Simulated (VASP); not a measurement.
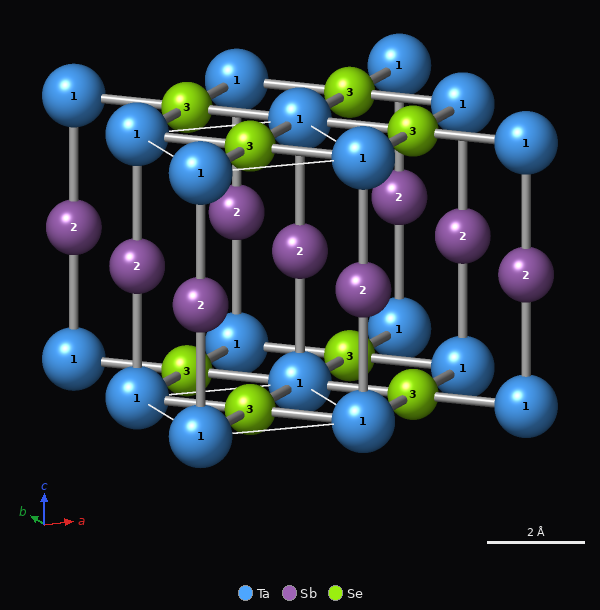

*The starting structure (ball-and-stick view of the cell of the calculation, repeated 2 × 2 × 1, seen slightly off an axis; atoms are numbered from 1 in the order of the input).*

Near neighbours in the crystal (not all of them lie inside the picture): Ta has 2 Sb at 2.82 Å and 4 Se at 2.57 Å; Sb has 2 Ta at 2.82 Å; Se has 4 Ta at 2.57 Å.

# Geometry relaxation, with input and output: TaSbSe (part 1 of 3)

TaSbSe (3 atoms in the cell), computed with Kohn-Sham DFT of a periodic cell, LDA, VASP PAW LDA potentials, recommended, no spin polarisation (VASP 6.6.1).

The structure was built on a prototype by a generator; it need not be a known phase. Some settings of this run were made unusual or wrong on purpose.

INCAR
```
ALGO     = Normal         # electronic algorithm
EDIFF    = 1E-6           # SCF threshold, eV
EDIFFG   = -0.01          # ionic threshold
ENCUT    = 600            # plane-wave cutoff, eV
GGA      = CA             # functional
IBRION   = 1              # ionic algorithm
ISIF     = 3              # what is computed and relaxed
ISMEAR   = -1             # smearing method
LASPH    = T              # aspherical terms in the spheres
LCHARG   = F              # write CHGCAR
LREAL    = F              # projectors in reciprocal space
LWAVE    = F              # write WAVECAR
NELM     = 61             # most SCF steps
NSW      = 30             # ionic steps
POTIM    = 2.0            # step
PREC     = Accurate       # precision mode
SIGMA    = 0.05           # smearing width, eV
```

KPOINTS
```
k-points
0
Gamma
  7 7 5
```

POSCAR
```
TaSbSe
1.0
    3.6296100000      0.0000000000      0.0000000000
    0.0000000000      3.6296100000      0.0000000000
    0.0000000000      0.0000000000      5.6345500000
Ta Sb Se
1 1 1
Direct
    0.0000000000      0.0000000000      0.0000000000
    0.0000000000      0.0000000000      0.5000000000
    0.5000000000      0.5000000000      0.0000000000
```

Run on 1 thread of Intel Xeon (Sapphire Rapids), 64 GiB of memory available, shared host.

Run as:
```bash
cat potpaw_LDA.64/Ta_pv/POTCAR potpaw_LDA.64/Sb/POTCAR potpaw_LDA.64/Se/POTCAR > POTCAR
mpirun -np 1 vasp_std > vasp.out
```

OSZICAR
```
N       E                     dE             d eps       ncg     rms          rms(c)
DAV:   1     0.148937868568E+03    0.14894E+03   -0.11411E+04   900   0.144E+03
DAV:   2    -0.156830548932E+02   -0.16462E+03   -0.16233E+03  1187   0.303E+02
DAV:   3    -0.225241002177E+02   -0.68410E+01   -0.67629E+01  1222   0.594E+01
DAV:   4    -0.226190197330E+02   -0.94920E-01   -0.94578E-01  1070   0.750E+00
DAV:   5    -0.226207453141E+02   -0.17256E-02   -0.17248E-02  1232   0.101E+00    0.132E+01
DAV:   6    -0.218139454490E+02    0.80680E+00   -0.94605E+00  1061   0.143E+01    0.580E+00
DAV:   7    -0.216061539324E+02    0.20779E+00   -0.26074E+00  1061   0.601E+00    0.421E+00
DAV:   8    -0.215348912069E+02    0.71263E-01   -0.30119E-01  1103   0.334E+00    0.456E-01
DAV:   9    -0.215343312801E+02    0.55993E-03   -0.87614E-03  1075   0.679E-01    0.149E-01
DAV:  10    -0.215342034966E+02    0.12778E-03   -0.52431E-04  1139   0.184E-01    0.752E-02
DAV:  11    -0.215341849566E+02    0.18540E-04   -0.90340E-05  1196   0.537E-02    0.185E-02
DAV:  12    -0.215341848962E+02    0.60455E-07   -0.14962E-05  1069   0.241E-02    0.550E-03
DAV:  13    -0.215341845121E+02    0.38403E-06   -0.24235E-06   855   0.118E-02
   1 F= -.21534185E+02 E0= -.21519216E+02  d E =-.215342E+02
       N       E                     dE             d eps       ncg     rms          rms(c)
DAV:   1    -0.378346531864E+02   -0.16300E+02   -0.69138E+02   928   0.253E+02    0.582E+01
DAV:   2    -0.185409261645E+02    0.19294E+02   -0.45879E+01   921   0.783E+01    0.192E+01
DAV:   3    -0.136266778794E+02    0.49142E+01   -0.71773E+00  1068   0.280E+01    0.563E+00
DAV:   4    -0.130153353467E+02    0.61134E+00   -0.12153E+00  1075   0.874E+00    0.353E+00
DAV:   5    -0.129713184579E+02    0.44017E-01   -0.17569E-01  1054   0.390E+00    0.216E+00
DAV:   6    -0.129697120086E+02    0.16064E-02   -0.32067E-02  1096   0.129E+00    0.328E-01
DAV:   7    -0.129696220963E+02    0.89912E-04   -0.27200E-03  1096   0.384E-01    0.141E-01
DAV:   8    -0.129696158404E+02    0.62559E-05   -0.10695E-04  1026   0.816E-02    0.147E-02
DAV:   9    -0.129696155565E+02    0.28387E-06   -0.36250E-06  1123   0.144E-02
   2 F= -.12969616E+02 E0= -.12958003E+02  d E =0.856457E+01
       N       E                     dE             d eps       ncg     rms          rms(c)
DAV:   1    -0.496309273821E+02   -0.36661E+02   -0.83568E+02   977   0.337E+02    0.400E+01
DAV:   2    -0.349211704841E+02    0.14710E+02   -0.36427E+02  1057   0.962E+01    0.207E+01
DAV:   3    -0.233767423983E+02    0.11544E+02   -0.32890E+01   943   0.264E+01    0.120E+01
DAV:   4    -0.226845963758E+02    0.69215E+00   -0.24227E+01  1131   0.171E+01    0.697E+00
DAV:   5    -0.215541089230E+02    0.11305E+01   -0.75702E+00  1028   0.132E+01    0.162E+00
DAV:   6    -0.215672587427E+02   -0.13150E-01   -0.23512E-01  1054   0.301E+00    0.863E-01
DAV:   7    -0.215624903314E+02    0.47684E-02   -0.47292E-02  1273   0.118E+00    0.270E-01
DAV:   8    -0.215624888699E+02    0.14615E-05   -0.17213E-03  1082   0.293E-01    0.157E-01
DAV:   9    -0.215623018345E+02    0.18704E-03   -0.16131E-03  1033   0.224E-01    0.374E-02
DAV:  10    -0.215623013739E+02    0.46061E-06   -0.37013E-05  1033   0.472E-02    0.214E-02
DAV:  11    -0.215622930220E+02    0.83519E-05   -0.13192E-05  1075   0.218E-02    0.775E-03
DAV:  12    -0.215622912135E+02    0.18085E-05   -0.12539E-05  1082   0.180E-02    0.222E-03
DAV:  13    -0.215622911719E+02    0.41613E-07   -0.24751E-07   464   0.395E-03
   3 F= -.21562291E+02 E0= -.21549082E+02  d E =-.859268E+01
       N       E                     dE             d eps       ncg     rms          rms(c)
DAV:   1    -0.233604021599E+02   -0.17981E+01   -0.59264E+01   900   0.588E+01    0.783E+00
DAV:   2    -0.218856167143E+02    0.14748E+01   -0.50147E+00  1104   0.119E+01    0.360E+00
DAV:   3    -0.215231862174E+02    0.36243E+00   -0.11663E+00  1110   0.670E+00    0.137E+00
DAV:   4    -0.214680338690E+02    0.55152E-01   -0.26831E-01  1209   0.250E+00    0.863E-01
DAV:   5    -0.214665051258E+02    0.15287E-02   -0.12718E-01  1167   0.127E+00    0.493E-01
DAV:   6    -0.214604359636E+02    0.60692E-02   -0.17857E-02  1131   0.730E-01    0.269E-01
DAV:   7    -0.214605167504E+02   -0.80787E-04   -0.12185E-03  1041   0.211E-01    0.605E-02
DAV:   8    -0.214604166061E+02    0.10014E-03   -0.25811E-04  1201   0.776E-02    0.207E-02
DAV:   9    -0.214604142466E+02    0.23594E-05   -0.16736E-05  1117   0.276E-02    0.811E-03
DAV:  10    -0.214604143108E+02   -0.64138E-07   -0.10298E-06   716   0.711E-03
   4 F= -.21460414E+02 E0= -.21445884E+02  d E =0.101877E+00
       N       E                     dE             d eps       ncg     rms          rms(c)
DAV:   1    -0.226565952072E+02   -0.11962E+01   -0.33974E+01   900   0.456E+01    0.528E+00
DAV:   2    -0.218150174280E+02    0.84158E+00   -0.20605E+00  1138   0.893E+00    0.254E+00
DAV:   3    -0.216367484865E+02    0.17827E+00   -0.52081E-01  1126   0.441E+00    0.971E-01
DAV:   4    -0.216061313929E+02    0.30617E-01   -0.10145E-01  1202   0.170E+00    0.586E-01
DAV:   5    -0.216046989691E+02    0.14324E-02   -0.10234E-02  1104   0.543E-01    0.374E-01
DAV:   6    -0.216046690710E+02    0.29898E-04   -0.11371E-03  1167   0.253E-01    0.127E-01
DAV:   7    -0.216045932907E+02    0.75780E-04   -0.39690E-04  1139   0.131E-01    0.291E-02
DAV:   8    -0.216045731926E+02    0.20098E-04   -0.41927E-05  1068   0.381E-02    0.169E-02
DAV:   9    -0.216045715677E+02    0.16249E-05   -0.92678E-06  1145   0.165E-02    0.568E-03
DAV:  10    -0.216045713874E+02    0.18033E-06   -0.14231E-06   524   0.744E-03
   5 F= -.21604571E+02 E0= -.21590580E+02  d E =-.144157E+00
       N       E                     dE             d eps       ncg     rms          rms(c)
DAV:   1    -0.219476173319E+02   -0.34305E+00   -0.11126E+01   921   0.330E+01    0.506E+00
DAV:   2    -0.216354522151E+02    0.31217E+00   -0.15627E+00   949   0.842E+00    0.166E+00
DAV:   3    -0.215660696749E+02    0.69383E-01   -0.21194E-01   998   0.227E+00    0.855E-01
DAV:   4    -0.215449419930E+02    0.21128E-01   -0.59255E-02  1075   0.203E+00    0.401E-01
DAV:   5    -0.215447690060E+02    0.17299E-03   -0.18863E-03  1173   0.371E-01    0.182E-01
DAV:   6    -0.215447045468E+02    0.64459E-04   -0.44865E-04  1117   0.134E-01    0.301E-02
DAV:   7    -0.215447011974E+02    0.33494E-05   -0.53816E-05  1089   0.418E-02    0.135E-02
DAV:   8    -0.215447009594E+02    0.23798E-06   -0.23925E-06   968   0.105E-02
   6 F= -.21544701E+02 E0= -.21532724E+02  d E =0.598704E-01
       N       E                     dE             d eps       ncg     rms          rms(c)
DAV:   1    -0.219564598037E+02   -0.41176E+00   -0.85982E+00   942   0.294E+01    0.429E+00
DAV:   2    -0.217166697657E+02    0.23979E+00   -0.23577E+00   984   0.837E+00    0.159E+00
DAV:   3    -0.216294622449E+02    0.87208E-01   -0.48661E-01   991   0.254E+00    0.849E-01
DAV:   4    -0.216105732745E+02    0.18889E-01   -0.52086E-02   998   0.191E+00    0.264E-01
DAV:   5    -0.216101889567E+02    0.38432E-03   -0.25908E-03  1204   0.392E-01    0.198E-01
DAV:   6    -0.216101707581E+02    0.18199E-04   -0.48957E-04  1138   0.129E-01    0.243E-02
DAV:   7    -0.216101642070E+02    0.65512E-05   -0.49836E-05  1103   0.511E-02    0.118E-02
DAV:   8    -0.216101648494E+02   -0.64240E-06   -0.29703E-06   818   0.995E-03
   7 F= -.21610165E+02 E0= -.21596794E+02  d E =-.654639E-01
       N       E                     dE             d eps       ncg     rms          rms(c)
DAV:   1    -0.216294151803E+02   -0.19251E-01   -0.56997E-01   900   0.638E+00    0.935E-01
DAV:   2    -0.216108982712E+02    0.18517E-01   -0.33132E-02  1159   0.132E+00    0.367E-01
DAV:   3    -0.216084339293E+02    0.24643E-02   -0.12656E-02  1089   0.668E-01    0.147E-01
DAV:   4    -0.216078084924E+02    0.62544E-03   -0.17947E-03  1131   0.225E-01    0.790E-02
DAV:   5    -0.216077524935E+02    0.55999E-04   -0.23948E-04  1096   0.103E-01    0.478E-02
DAV:   6    -0.216077519665E+02    0.52702E-06   -0.29679E-05  1153   0.427E-02    0.990E-03
DAV:   7    -0.216077504416E+02    0.15249E-05   -0.72332E-06   963   0.163E-02    0.292E-03
DAV:   8    -0.216077504107E+02    0.30930E-07   -0.57968E-07   450   0.499E-03
   8 F= -.21607750E+02 E0= -.21594777E+02  d E =0.241444E-02
       N       E                     dE             d eps       ncg     rms          rms(c)
DAV:   1    -0.216238312720E+02   -0.16081E-01   -0.38499E-01   900   0.520E+00    0.707E-01
DAV:   2    -0.216125230326E+02    0.11308E-01   -0.18021E-02  1117   0.103E+00    0.297E-01
DAV:   3    -0.216104638352E+02    0.20592E-02   -0.57748E-03  1117   0.534E-01    0.914E-02
DAV:   4    -0.216103442381E+02    0.11960E-03   -0.46911E-04  1132   0.130E-01    0.639E-02
DAV:   5    -0.216103232310E+02    0.21007E-04   -0.12807E-04  1132   0.649E-02    0.339E-02
DAV:   6    -0.216103210908E+02    0.21402E-05   -0.27765E-05  1174   0.347E-02    0.165E-02
DAV:   7    -0.216103198032E+02    0.12876E-05   -0.58645E-06  1125   0.152E-02    0.242E-03
DAV:   8    -0.216103197219E+02    0.81342E-07   -0.42101E-07   478   0.423E-03
   9 F= -.21610320E+02 E0= -.21597057E+02  d E =-.256931E-02
```

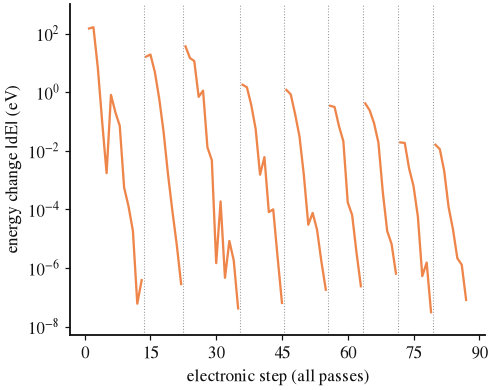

*Convergence of the self-consistent field: energy change |dE| against the electronic step. Each stretch between dotted lines is the SCF of one geometry step of a relaxation.*

The 9 ionic steps take 8 to 13 electronic steps each. The density is held fixed in the first few steps, and dE rises again when its update begins.

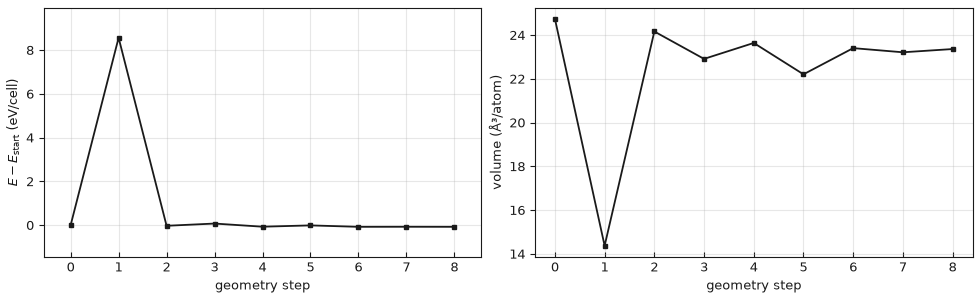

*Progress of the relaxation, step by step (steps are counted from 0).*

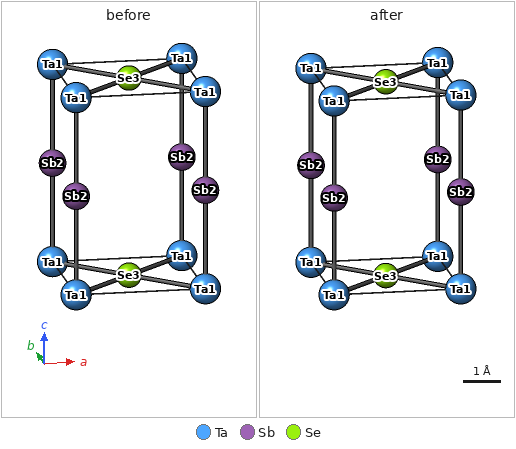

*Before (left) and after (right) the relaxation, at one scale (ball-and-stick view of the cell of the calculation, seen slightly off an axis).*

The energy falls by 76.1 meV per cell of the calculation in 8 geometry steps. All forces vanish by symmetry, so only the cell relaxes. The atoms keep their places relative to the cell (all moves are under 0.005 Å). Cell: a = b 3.630 → 3.557 Å (−2.0 %), c 5.635 → 5.538 Å (−1.7 %). Volume −5.6 %. Among the contacts that change: Ta1–Se3 2.567 → 2.516 Å, Ta1–Sb2 2.817 → 2.769 Å. The space group stays P4/mmm (No. 123). (Atoms are counted from 1 in the order of the input.)

Parts of OUTCAR
```
EDIFF = 1E-6
   EDIFFG = -0.01
   ENCUT = 600
   GGA = CA
   IBRION = 1
   ISIF = 3
   ISMEAR = -1
   LASPH = T
   LREAL = F
   NELM = 61
   NSW = 30
   POTIM = 2.0
   PREC = Accurate

 ion  position               nearest neighbor table
   1  0.000  0.000  0.000-   3 2.57   3 2.57   3 2.57   3 2.57   2 2.82   2 2.82
   2  0.000  0.000  0.500-   1 2.82   1 2.82
   3  0.500  0.500  0.000-   1 2.57   1 2.57   1 2.57   1 2.57

  LATTYP: Found a simple tetragonal cell.
 ALAT       =     3.6296100000
 C/A-ratio  =     1.5523844160

  Lattice vectors:

 A1 = (   3.6296100000,   0.0000000000,   0.0000000000)
 A2 = (   0.0000000000,   3.6296100000,   0.0000000000)
 A3 = (   0.0000000000,   0.0000000000,   5.6345500000)

Analysis of symmetry for initial positions (statically):
=====================================================================
 Subroutine PRICEL returns:
 Original cell was already a primitive cell.

 Routine SETGRP: Setting up the symmetry group for a
 simple tetragonal supercell.

 Subroutine GETGRP returns: Found 16 space group operations
 (whereof 16 operations were pure point group operations)
 out of a pool of 16 trial point group operations.

The static configuration has the point symmetry D_4h.

Analysis of symmetry for dynamics (positions and initial velocities):
=====================================================================
 Subroutine PRICEL returns:
 Original cell was already a primitive cell.

 Routine SETGRP: Setting up the symmetry group for a
 simple tetragonal supercell.

 Subroutine GETGRP returns: Found 16 space group operations
 (whereof 16 operations were pure point group operations)
 out of a pool of 16 trial point group operations.

The dynamic configuration has the point symmetry D_4h.

 Subroutine INISYM returns: Found 16 space group operations
 (whereof 16 operations are pure point group operations),
 and found     1 'primitive' translations

----------------------------------------------------------------------------------------

                                     Primitive cell

  volume of cell :      74.2299

  direct lattice vectors                    reciprocal lattice vectors
     3.629610000  0.000000000  0.000000000     0.275511694  0.000000000  0.000000000
     0.000000000  3.629610000  0.000000000     0.000000000  0.275511694  0.000000000
     0.000000000  0.000000000  5.634550000     0.000000000  0.000000000  0.177476462

  length of vectors
     3.629610000  3.629610000  5.634550000     0.275511694  0.275511694  0.177476462

  position of ions in fractional coordinates (direct lattice)
     0.000000000  0.000000000  0.000000000
     0.000000000  0.000000000  0.500000000
     0.500000000  0.500000000  0.000000000

  ion indices of the primitive-cell ions
   primitive index   ion index
                 1           1
                 2           2
                 3           3

----------------------------------------------------------------------------------------

 KPOINTS: k-points

Automatic generation of k-mesh.
 Grid dimensions read from file:
 generate k-points for:    7    7    5

 Generating k-lattice:

  Cartesian coordinates                     Fractional coordinates (reciprocal lattice)
     0.039358813  0.000000000  0.000000000     0.142857143  0.000000000  0.000000000
     0.000000000  0.039358813  0.000000000     0.000000000  0.142857143  0.000000000
     0.000000000  0.000000000  0.035495292     0.000000000  0.000000000  0.200000000

  Length of vectors
     0.039358813  0.039358813  0.035495292

  Shift w.r.t. Gamma in fractional coordinates (k-lattice)
     0.000000000  0.000000000  0.000000000

 Subroutine IBZKPT returns following result:
 ===========================================

 Found     30 irreducible k-points:

 Following reciprocal coordinates:
            Coordinates               Weight
  0.000000  0.000000  0.000000      1.000000
  0.142857  0.000000  0.000000      4.000000
  0.285714  0.000000  0.000000      4.000000
  0.428571  0.000000  0.000000      4.000000
  0.142857  0.142857  0.000000      4.000000
  0.285714  0.142857  0.000000      8.000000
  0.428571  0.142857  0.000000      8.000000
  0.285714  0.285714  0.000000      4.000000
  0.428571  0.285714  0.000000      8.000000
  0.428571  0.428571  0.000000      4.000000
  0.000000  0.000000  0.200000      2.000000
  0.142857  0.000000  0.200000      8.000000
  0.285714  0.000000  0.200000      8.000000
  0.428571  0.000000  0.200000      8.000000
  0.142857  0.142857  0.200000      8.000000
  0.285714  0.142857  0.200000     16.000000
  0.428571  0.142857  0.200000     16.000000
  0.285714  0.285714  0.200000      8.000000
  0.428571  0.285714  0.200000     16.000000
  0.428571  0.428571  0.200000      8.000000
  0.000000  0.000000  0.400000      2.000000
  0.142857  0.000000  0.400000      8.000000
  0.285714  0.000000  0.400000      8.000000
  0.428571  0.000000  0.400000      8.000000
 [... further k-points ...]
```

The LDA cell relaxation behind this (3 atoms in its input) needed 2.6 min of wall time on one MPI rank of Intel Xeon Platinum 8488C (Sapphire Rapids). The machine was shared with other jobs.
